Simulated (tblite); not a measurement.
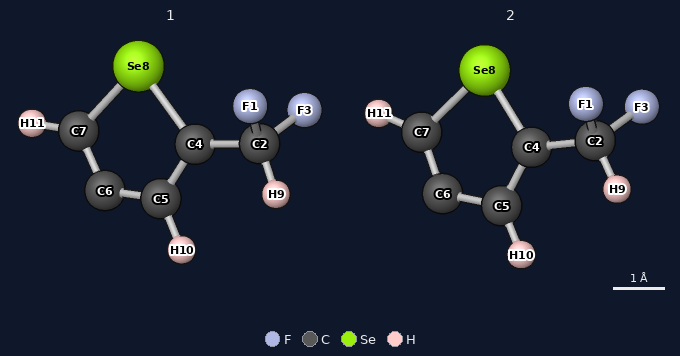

Two geometries of C$_{5}$H$_{3}$F$_{2}$Se (multiplicity 2), drawn at one scale. One is the start of a relaxation, the other its converged end. Style: ball-and-stick. Shown at a tilt.

These are results of GFN2-xTB geometry optimisation, gas phase (tblite), not measurements. 

Q: Which one is relaxed?

A: Structure 2 is the relaxed one. Over 26 geometry steps the energy falls by 60.2 kJ/mol. The largest move after the best rigid fit is that of H11, 0.26 Å. By element the largest moves are H 0.26 Å, Se 0.16 Å, C 0.14 Å, F 0.13 Å. Some distances before and after: C4–Se8 2.030 → 1.878 Å, C5–C6 1.326 → 1.399 Å, C5–H10 1.124 → 1.075 Å, C7–H11 1.103 → 1.071 Å. Among the angles between lasting bonds that change: Se8–C7–H11 129.7° → 119.7°, C5–C4–Se8 103.7° → 113.5°, C2–C4–Se8 129.4° → 120.0°. Cost: 0.15 s on 1 thread of Arm Neoverse V1 (shared host).
